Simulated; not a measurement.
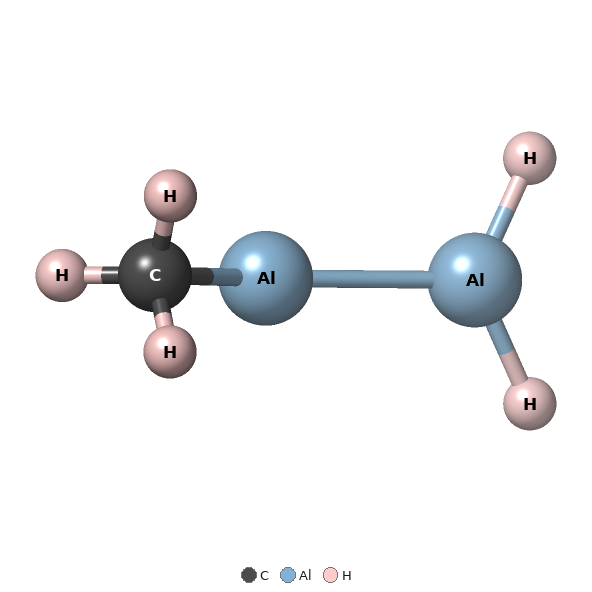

Charge 0, doublet. Computed geometry: PBE0-D4/def2-TZVP optimisation. No frequency run is at hand to confirm it as a minimum. Method: UKS PBE-D4/def2-TZVPP.

Predict the main results.

The species is CH₅Al₂ (`[CH3][Al][AlH2]`).
- ⟨S²⟩ of the determinant: 0.757
- dispersion correction: −12.4 kJ/mol

Timing: a run of the PBE-D4/def2-TZVPP calculation behind this (8 atoms in its input) needed 3.8 s on 2 threads of Arm Neoverse V2. The host was shared, and the program was a development build.
